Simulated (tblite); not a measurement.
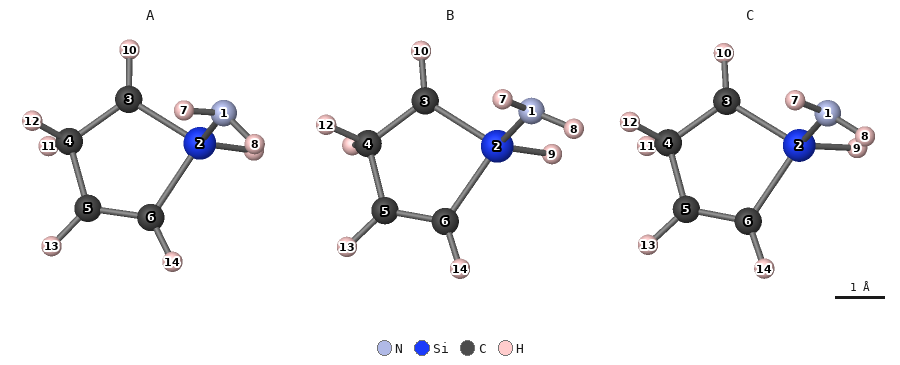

3 geometries from one relaxation of C$_{4}$H$_{8}$NSi (multiplicity 2), in shuffled order. Style: ball-and-stick. Shown at a tilt.

Theory: GFN2-xTB geometry optimisation, gas phase in tblite 0.8.0. 

### Put them in the order of the run, from the start to the converged end.

A, C, B. They are steps 0, 22, 74, at +7.77 kcal/mol, +0.65 kcal/mol relative to the last. The largest move after the best rigid fit is that of H8, 0.51 Å. Largest moves by element: H 0.51 Å, N 0.17 Å, Si 0.16 Å, C 0.14 Å. Among the contacts that change: Si2–C3 1.814 → 1.852 Å, Si2–C6 1.854 → 1.890 Å, N1–Si2 1.701 → 1.730 Å, C4–C5 1.525 → 1.501 Å. Bond angles that change, for instance: N1–Si2–C6 109.0° → 121.2°, Si2–N1–H7 108.2° → 118.9°, N1–Si2–H9 112.7° → 104.0°. The energy falls by 7.77 kcal/mol in 74 geometry steps.

Time and hardware: the GFN2-xTB geometry optimisation behind this (14 atoms in its input) needed 0.24 s on one thread of AMD EPYC 9R45, with a peak memory of 0.18 GiB. The host was shared, so the time is rough.
